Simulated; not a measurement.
# What InH (model cell, started as CsCl type) distorts into, part 2 of 2

Wanted: the energy along a soft mode of InH (model cell, started as CsCl type) and the structure at the end.

DFT PBE, scalar-relativistic, plane waves, PAW.

So far, highest frequency on the path or at a solved wavevector (cm⁻¹): step 2 (phonons on a q mesh) 276. Also lowest frequency on the path (cm⁻¹): step 2 -529.

The structure was built from a prototype and need not be the compound's stable phase.

### Step 6. Relaxing from the distorted cell

Starting from the lowest point found, all atoms and the cell are let go, so that strain and other modes of the same symmetry can join in.

input.yaml reads:

```yaml
crystal:
  lattice:
    - [3.1749981601, 0.0, 0.0]
    - [0.0, 3.1749981601, 0.0]
    - [0.0, 0.0, 3.1749981601]
  atoms:
    - { symbol: In, position: [0.0009578504, -0.0009578504, -0.0009578504] }
    - { symbol: H, position: [0.3908943741, 0.6091056259, 0.6091056259] }
kpoints:
  mp_grid: { grid: [12, 12, 12] }
hamiltonian:
  xc: pbe
scf:
  occupations: { method: methfessel_paxton, width: 0.15 }
output:
  forces: true
  stress: true
  eigenvalues: true
relax:
  adjacent_minimum: "off"
  f_tol: 0.002
  max_steps: 120
  cell: { stress_tol: 0.03 }
```

Command:

```sh
$ dft run input.yaml --threads 4 --pin off --max-ram 7168MiB --backend cpu --events-out ev --progress --plain --runs-dir out
```

Numbers of over 12 decimals in the logs are rounded to 6 here.

The program printed:

```text
[...]
Crystal: 2 atoms, lattice volume = 32.006 Å³
Basis set: ecut = 420 eV, 619 PW (Γ), exchange–correlation on 48×48×48 points (8 copies of the dense FFT grid, shifted against one another)
Bands: 11, of which v1, the nominal top of the filled ones, is band 7 counted from 1 (6 counted from 0)
Symmetry: 6 space group operations
[...]
k-points: 189 of 1728 (time reversal used)
[...]
SCF iter   1: F=—  HF=-5612.736490 eV  |F-HF|=—  |Δ(HF+E_count)|=         —  Δρ=1.51e-3  dr2=8.82e-4  ethr=1.77e-3  ⟨swp⟩=5.0  Hψ=11929  notcnv=0
[...]
SCF iter   6: F=-5612.735817 eV  HF=-5612.735817 eV  |F-HF|=8.89e-8  |Δ(HF+E_count)|=   2.65e-7  S|Δr|=    0.00e0  Δρ=2.19e-5  dr2=9.67e-8  ethr=7.14e-10  ⟨swp⟩=3.4  Hψ=8828  notcnv=0
SCF 1 converged in 6 iterations: F = -5612.735817 eV  dr2 = 9.67e-8
[...]
relax step   1: F+E_penalty+E_count = -5612.73581731 eV  Δ(F+E_penalty+E_count) = +0.000e0 eV  max|allowed force component| = 1.686e-1 eV/Å  Δτ_max = 0.0000 Å  P = +1.422 GPa  Ω = 32.006 Å³  (6 SCF iters, dr2 threshold 1.00e-7 eV, accepted)
Crystal: 2 atoms, lattice volume = 35.624 Å³
Basis set: ecut = 420 eV, 727 PW (Γ), exchange–correlation on 48×48×48 points (8 copies of the dense FFT grid, shifted against one another)
[...]
SCF iter   6: F=-5612.791695 eV  HF=-5612.791695 eV  |F-HF|=2.32e-9  |Δ(HF+E_count)|=   6.52e-9  S|Δr|=    0.00e0  Δρ=3.18e-6  dr2=3.12e-9  ethr=9.73e-11  ⟨swp⟩=1.9  Hψ=6461  notcnv=0
SCF 2 converged in 6 iterations: F = -5612.791695 eV  dr2 = 3.12e-9
relax step   2: F+E_penalty+E_count = -5612.79169524 eV  Δ(F+E_penalty+E_count) = -5.588e-2 eV  max|allowed force component| = 2.607e-2 eV/Å  Δτ_max = 0.1279 Å  P = -0.233 GPa  Ω = 35.624 Å³  energy of the carried Pulay correction = -2.014e-3 eV  (6 SCF iters, dr2 threshold 2.00e-7 eV, accepted)
Crystal: 2 atoms, lattice volume = 35.500 Å³
Basis set: ecut = 420 eV, 715 PW (Γ), exchange–correlation on 48×48×48 points (8 copies of the dense FFT grid, shifted against one another)
[...]
SCF iter   4: F=-5612.792105 eV  HF=-5612.792105 eV  |F-HF|=9.65e-8  |Δ(HF+E_count)|=   3.04e-6  S|Δr|=    0.00e0  Δρ=3.56e-5  dr2=1.88e-7  ethr=1.43e-9  ⟨swp⟩=4.3  Hψ=11957  notcnv=0
SCF 3 converged in 4 iterations: F = -5612.792105 eV  dr2 = 1.88e-7
relax step   3: F+E_penalty+E_count = -5612.79210536 eV  Δ(F+E_penalty+E_count) = -4.101e-4 eV  max|allowed force component| = 5.706e-2 eV/Å  Δτ_max = 0.0297 Å  P = +0.393 GPa  Ω = 35.500 Å³  energy of the carried Pulay correction = -1.948e-3 eV  (4 SCF iters, dr2 threshold 2.00e-7 eV, accepted)
[...]
relax step   4: F+E_penalty+E_count = -5612.79377838 eV  Δ(F+E_penalty+E_count) = -1.673e-3 eV  max|allowed force component| = 8.943e-3 eV/Å  Δτ_max = 0.0100 Å  P = +0.140 GPa  Ω = 35.528 Å³  energy of the carried Pulay correction = -1.963e-3 eV  (4 SCF iters, dr2 threshold 2.00e-7 eV, accepted)
[...]
relax step   5: F+E_penalty+E_count = -5612.79466944 eV  Δ(F+E_penalty+E_count) = -8.911e-4 eV  max|allowed force component| = 5.905e-4 eV/Å  Δτ_max = 0.0108 Å  P = +0.121 GPa  Ω = 35.703 Å³  energy of the carried Pulay correction = -2.056e-3 eV  (4 SCF iters, dr2 threshold 2.00e-7 eV, accepted)
[...]
relax step   6: F+E_penalty+E_count = -5612.79468679 eV  Δ(F+E_penalty+E_count) = -1.735e-5 eV  max|allowed force component| = 7.399e-4 eV/Å  Δτ_max = 0.0037 Å  P = +0.040 GPa  Ω = 35.864 Å³  energy of the carried Pulay correction = -2.140e-3 eV  (4 SCF iters, dr2 threshold 6.92e-8 eV, accepted)
[...]
relax step   7: F+E_penalty+E_count = -5612.79466151 eV  Δ(F+E_penalty+E_count) = +2.527e-5 eV  max|allowed force component| = 5.970e-5 eV/Å  Δτ_max = 0.0009 Å  P = +0.005 GPa  Ω = 35.934 Å³  energy of the carried Pulay correction = -2.176e-3 eV  (4 SCF iters, dr2 threshold 5.70e-9 eV, accepted)
[...]
relax step   8: F+E_penalty+E_count = -5612.79738535 eV  Δ(F+E_penalty+E_count) = -2.724e-3 eV  max|allowed force component| = 5.225e-4 eV/Å  Δτ_max = 0.0000 Å  P = +0.041 GPa  Ω = 35.934 Å³  stress off target by 8.01e-2 GPa  SCF on the basis re-selected at this cell (its energy is not comparable with the rows above)  (6 SCF iters)
[...]
relax step   9: F+E_penalty+E_count = -5612.79736084 eV  Δ(F+E_penalty+E_count) = +2.450e-5 eV  max|allowed force component| = 2.458e-4 eV/Å  Δτ_max = 0.0021 Å  P = +0.003 GPa  Ω = 36.015 Å³  energy of the carried Pulay correction = -4.903e-5 eV  (4 SCF iters, dr2 threshold 1.60e-8 eV, accepted)
[...]
SCF iter   5: F=-5612.797412 eV  HF=-5612.797412 eV  |F-HF|=1.82e-12  |Δ(HF+E_count)|=  4.55e-12  S|Δr|=    0.00e0  Δρ=5.17e-8  dr2=5.70e-13  ethr=1.00e-12  ⟨swp⟩=5.5  Hψ=9312  notcnv=0
SCF 10 converged in 5 iterations: F = -5612.797412 eV  dr2 = 5.70e-13
relax step  10: F+E_penalty+E_count = -5612.79741177 eV  Δ(F+E_penalty+E_count) = -5.093e-5 eV  max|allowed force component| = 2.309e-4 eV/Å  Δτ_max = 0.0000 Å  P = +0.003 GPa  Ω = 36.015 Å³  stress off target by 4.81e-3 GPa  SCF on the basis re-selected at this cell (its energy is not comparable with the rows above)  (5 SCF iters)
[...]
SCF converged after 5 iterations
[...]
Free energy (F): -5612.797412 eV
[...]
Internal energy: -5612.797966 eV  (E = F + TS)
E sigma→0 (E₀):  -5612.797550 eV
Entropy (-TS):   0.000554 eV (0.277 meV/atom)
Fermi energy:    6.955247 eV
[...]
--- Forces (eV/Å), atoms counted from 1 ---
  atom   1  In     0.00023081    -0.00023081    -0.00023081
  atom   2  H     -0.00023090     0.00023090     0.00023090
  max |Σ_I F_I| component: 8.94e-8 eV/Å
--- Stress (GPa, compression-positive) ---
        0.003059      -0.000877      -0.000877
       -0.000877       0.003059       0.000877
       -0.000877       0.000877       0.003059
  P = ⅓ Tr σ = 0.0031 GPa (0.031 kbar)
--- Band table (eV; the first three rows and the last of 189) ---
  k-point 0: bands = [... 3 lower, -7.4746, -7.4542, -2.2169, 8.0927, 12.6427, 12.6427, 14.4202, 15.4058]
  k-point 1: bands = [... 3 lower, -7.4774, -7.4586, -2.1219, 7.8938, 11.8584, 12.7420, 14.5171, 15.4821]
  k-point 2: bands = [... 3 lower, -7.4927, -7.4624, -1.8375, 7.1602, 11.0743, 13.0310, 14.6867, 15.7120]
  k-point 188: bands = [... 3 lower, -7.3269, -7.3269, 4.4656, 7.2952, 8.5200, 8.6263, 8.6263, 12.9876]
--- Relaxed structure (8 steps of the walk, 8 accepted, 2 SCFs on fresh bases) ---
  F+E_penalty+E_count = -5612.79741177 eV   max|allowed force component| = 2.309e-4 eV/Å   (the final SCF, on the basis selected at the relaxed cell)
  cell:  # Å, volume = 36.0151 Å³
    - [3.304277, -0.079589, -0.079589]
    - [-0.079589, 3.304277, 0.079589]
    - [-0.079589, 0.079589, 3.304277]
  atoms:
    - { symbol: In, position: [0.030994, -0.030994, -0.030994] }
    - { symbol: H, position: [0.360858, 0.639142, 0.639142] }
```

It took 22 s on 4 threads of Arm Neoverse V1, shared host; peak memory 0.43 GiB.

Step by step:

```tsv
step	energy less that of the first step (eV)	largest force component (eV/Å)	pressure (GPa)	volume (Å³)
1	0.0000	0.1686	1.42	32.01
2	-0.0559	0.0261	-0.23	35.62
3	-0.0563	0.0571	0.39	35.50
4	-0.0580	0.0089	0.14	35.53
5	-0.0589	0.0006	0.12	35.70
6	-0.0589	0.0007	0.04	35.86
7	-0.0588	0.0001	0.01	35.93
8*	-0.0616	0.0005	0.04	35.93
9	-0.0615	0.0002	0.00	36.02
10*	-0.0616	0.0002	0.00	36.02
```

Relaxation steps marked * repeat the geometry before them on a plane-wave basis chosen anew for their cell, so energy and pressure can jump there.

The run keeps the 6 symmetry operations that it works with, so distortions that break them were not tested.

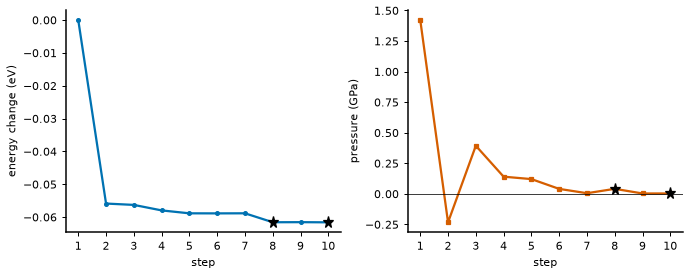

Energy and pressure along the relaxation. Stars mark steps on a basis chosen anew.

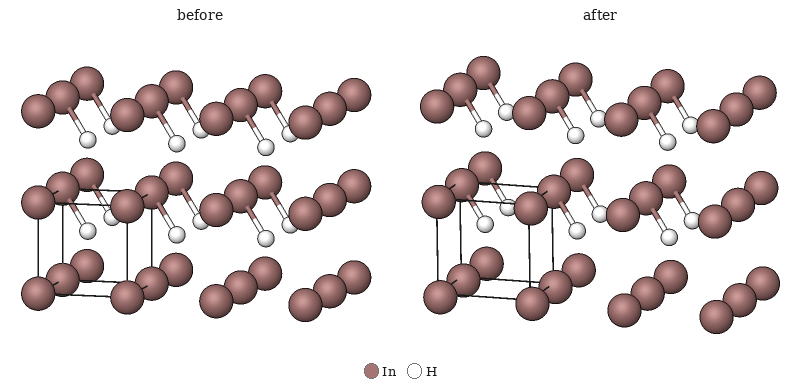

Before and after, at one scale. Bonds to atoms that aren't drawn are left out.

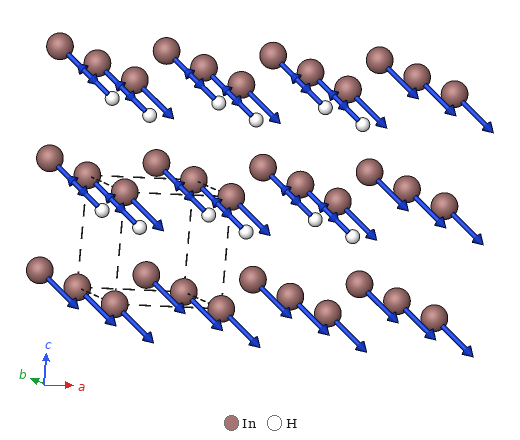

Displacements in the relaxation, exaggerated, measured against the changing cell; the longest in the cell stands for 0.18 Å. Bonds to atoms that aren't drawn are left out. 3×2×2 cells are drawn. Some periodic images of atoms are drawn too.

```tsv
conventional cell, symmetrised	before	after	change
a (Å)	4.490	4.560	+1.6 %
b (Å)	4.490	4.560	+1.6 %
c (Å)	5.499	5.999	+9.1 %
volume (Å³/atom)	16.00	18.01	+12.5 %
```

The atoms that moved most (Å, as changes of fractional coordinates times the final cell):

```tsv
atom	dx	dy	dz	length
In1	0.104	-0.104	-0.104	0.180
H2	-0.104	0.104	0.104	0.180
```

The relaxed structure:

```
In H
1.0
     3.30428   -0.07959   -0.07959
    -0.07959    3.30428    0.07959
    -0.07959    0.07959    3.30428
In H
1 1
Cartesian
  0.1073 -0.1073 -0.1073
  1.0906 2.1340 2.1340
```

This step gave:

```
pressure        : 0.003059 GPa
volume per atom : 18.01 Å³
```

The distorted start has space group R3m; the relaxation ends in R3m.

### Step 7. The new phase in its own primitive cell

The relaxed structure is symmetrised, reduced to its primitive cell and relaxed tightly, as its phonons need.

input.yaml, the sections that differ from step 6:

```yaml
crystal:
  lattice:
    - [2.2801990213, 1.3164735187, 1.9996266259]
    - [-2.2801990213, 1.3164735187, 1.9996266259]
    - [0.0, -2.6329470375, 1.9996266259]
  atoms:
    - { symbol: In, position: [0.0309938744, 0.0309938744, 0.0309938744] }
    - { symbol: H, position: [0.3608583501, 0.3608583501, 0.3608583501] }
relax:
  adjacent_minimum: "off"
  f_tol: 0.001
  max_steps: 60
  cell: { stress_tol: 0.01 }
# kpoints, hamiltonian, scf, output: as in step 6
```

The program printed:

```text
[...]
Crystal: 2 atoms, lattice volume = 36.015 Å³
Basis set: ecut = 420 eV, 715 PW (Γ), exchange–correlation on 48×48×48 points (8 copies of the dense FFT grid, shifted against one another)
Bands: 11, of which v1, the nominal top of the filled ones, is band 7 counted from 1 (6 counted from 0)
Symmetry: 6 space group operations
[...]
k-points: 189 of 1728 (time reversal used)
[...]
k-point 188: bands = [... 3 lower, -7.3269, -7.3269, 4.4656, 7.2952, 8.5200, 8.6263, 8.6263, 12.9876]
--- Relaxed structure (1 steps of the walk, 1 accepted, 1 SCFs on fresh bases) ---
[...]
cell:  # Å, volume = 36.0151 Å³
    - [2.280199, 1.316474, 1.999627]
    - [-2.280199, 1.316474, 1.999627]
    - [0.0, -2.632947, 1.999627]
  atoms:
    - { symbol: In, position: [0.030994, 0.030994, 0.030994] }
    - { symbol: H, position: [0.360858, 0.360858, 0.360858] }
[key lines of the parts left out:]
SCF converged after 6 iterations
Free energy (F): -5612.797412 eV
Fermi energy:    6.955247 eV
P = ⅓ Tr σ = 0.0031 GPa (0.031 kbar)
```

Elapsed: 5.1 s, on 4 threads; peak memory 0.42 GiB; 19 s of CPU time.

Little changed from the start: no atom moved by 0.005 Å and no cell edge by 0.1 %.

This step gave:

```yaml
pressure: 0.003060 GPa
```

The largest force component left is 0.40 meV/Å and the pressure is 0.003 GPa, within the tolerances set. The cell now holds 18.01 Å³/atom.

### Step 8. Modes of the new phase

A relaxed structure may still be a saddle point, so its zone-centre modes are computed. No field response is asked, since the mesh shows no gap.

input.yaml, as its differences from that of step 7:

```diff
@@ -15,9 +15,4 @@
 output:
-  forces: true
-  stress: true
   eigenvalues: true
-relax:
-  adjacent_minimum: "off"
-  f_tol: 0.001
-  max_steps: 60
-  cell: { stress_tol: 0.01 }
+phonons:
+  method: dfpt
```

The program printed:

```text
[...]
Crystal: 2 atoms, lattice volume = 36.015 Å³
Basis set: ecut = 420 eV, 715 PW (Γ), exchange–correlation on 48×48×48 points (8 copies of the dense FFT grid, shifted against one another)
Bands: 11, of which v1, the nominal top of the filled ones, is band 7 counted from 1 (6 counted from 0)
Symmetry: 6 space group operations
k-points: 476 of 1728 (irreducible under 2 space group operations, time reversal used)
[...]
SCF iter   1: F=—  HF=-5612.798027 eV  |F-HF|=—  |Δ(HF+E_count)|=         —  Δρ=1.33e-3  dr2=9.86e-4  ethr=1.77e-3  ⟨swp⟩=5.0  Hψ=30941  notcnv=0
[...]
SCF iter   9: F=-5612.797412 eV  HF=-5612.797412 eV  |F-HF|=9.09e-13  |Δ(HF+E_count)|=  4.18e-11  S|Δr|=    0.00e0  Δρ=2.89e-8  dr2=2.15e-13  ethr=1.00e-12  ⟨swp⟩=6.0  Hψ=21480  notcnv=0
SCF 1 converged in 9 iterations: F = -5612.797412 eV  dr2 = 2.15e-13
[...]
DFPT response loops at Γ: preconditioner auto → Kerker (q_TF=auto, 2.331 Å⁻¹) (partly filled bands, converged f_vac=0.000); β = 1.00, the filter's whole step (`scf.mixing.beta` (0.50) is not read by the response loops under this deck's `scf.mixing.preconditioner`; to damp them name `kerker` or `kerker_dos`, under which they read `scf.mixing.beta`, and type it under 1.00, their step now; both keys bind the ground state too); Broyden in place of MSR1
SCF converged after 9 iterations
[...]
Free energy (F): -5612.797412 eV
[...]
Internal energy: -5612.797966 eV  (E = F + TS)
E sigma→0 (E₀):  -5612.797550 eV
Entropy (-TS):   0.000554 eV (0.277 meV/atom)
Fermi energy:    6.955247 eV
[...]
--- Band table (eV; the first three rows and the last of 476) ---
  k-point 0: bands = [... 3 lower, -7.4746, -7.4542, -2.2169, 8.0927, 12.6427, 12.6427, 14.4202, 15.4058]
  k-point 1: bands = [... 3 lower, -7.4774, -7.4586, -2.1219, 7.8938, 11.8584, 12.7420, 14.5171, 15.4821]
  k-point 2: bands = [... 3 lower, -7.4927, -7.4624, -1.8375, 7.1602, 11.0743, 13.0310, 14.6867, 15.7120]
  k-point 475: bands = [... 3 lower, -7.3269, -7.3269, 4.4656, 7.2952, 8.5200, 8.6263, 8.6263, 12.9876]
--- Phonons (Γ-DFPT): 4 representative perturbations + reference, on 476 of 1728 k-points (Σ response iterations 14) ---
  k mesh reduced under 2 symmetry operations, with k and −k counted as one. Each operation leaves every solved perturbation unchanged. A smaller set is not used because it would not reduce the number of displacements times k-points to solve
  ASR residual: 8.017e-6 → 0.000e0 eV/Å²; symmetrization residual: 7.528e-7 eV/Å²
  ASR residual per site (eV/Å²): 8.02e-6 3.10e-6
  Γ frequencies (cm⁻¹): -343.96 -343.96 0.00 0.00 0.00 876.07
  non-analytic LO–TO correction: not included (Born effective charges unavailable; polar crystals: no LO–TO splitting at Γ)
```

Run time: 22 s. Hardware: 4 threads; peak memory 0.8 GiB; 82 s of CPU time.

This step gave:

```
sum-rule residual before enforcement                    : 8.02e-6 eV/Å²
point group                                             : 3m
highest optical mode at the zone centre (no LO-TO term) : 876.1 cm⁻¹
lowest optical zone-centre mode                         : -344.0 cm⁻¹
```

Patterns of degenerate modes are one choice out of their space. The modes at Γ (shares of kinetic energy by element, %) (negative means imaginary):

```tsv
mode	frequency (cm⁻¹)	symmetry	In %	H %
1	-344.0	E	1	99
2	-344.0	E	1	99
3	0.0	acoustic	99	1
4	0.0	acoustic	99	1
5	0.0	acoustic	99	1
6	876.1	A1	1	99
```

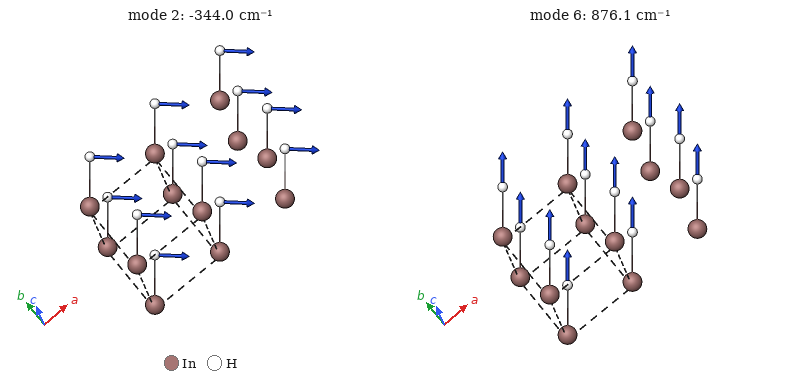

Displacement patterns of modes 2 and 6 at Γ; arrows are exaggerated. 3×2×2 cells are drawn.

Before it was imposed, the acoustic sum rule was missed by 8.0e-6 eV/Å². Small misses are needed for a sound result but don't prove that mesh and cutoff are converged. The lowest optical mode is imaginary, 344.0i cm⁻¹, so the energy falls along it.

### Step 9. What came out

```yaml
unstable_mode_of_the_parent: q = (0, 0, 0), 529i cm⁻¹
depth_at_the_lowest_point_sampled: 65.5 meV/atom
largest_atomic_shift_at_that_point: 0.6 Å
space_group_reached_within_0p01_a: R3m
energy_gained_over_the_parent_first_relaxation_on_the_mesh_of_the_frozen_mode: 96.3 meV/atom
volume_per_atom_phase_reached: 18.0 Å³
lowest_optical_zone_centre_mode_phase_reached: -344 cm⁻¹
highest_optical_mode_at_the_zone_centre_no_lo_to_term_phase_reached: 876 cm⁻¹
```

Along this mode the structure falls into R3m, 96.3 meV/atom below the parent. At the parent's cell the well is 65.46 meV/atom deep on the steps tried, with its lowest point at a shift of 0.6 Å. That is the last step tried, so the steps alone don't bracket the bottom of the well. Relaxing atoms and cell changes the gain by +30.87 meV/atom against the lowest step (energies at zero smearing). The new phase still has an imaginary mode at the zone centre of its cell, so it is a saddle point on the way to a lower structure. Of the 4 patterns followed to their end from this parent, this one ends 175 meV/atom above the lowest, P6/mmm. Each path keeps the symmetry of its pattern, so a lower phase may lie along a pattern not tried. With no gap, or one that is small against the smearing, the frequencies hang on the k mesh and the smearing, most of all near Kohn anomalies. A phonon run warned that its eigensolver left some bands unconverged in a pass. The starting cell was built on a prototype and not taken from a measurement, so the phase need not exist.

[Logs are printed without paths, hosts, clocks, repeated set-up lines and the standing remarks that a program may print on its own settings, such as how far it seeks lower states.]

[Hosts, paths, dates, database ids (printed as entryN), source tags and the programs' standing remarks are cut or masked in the printed files.]
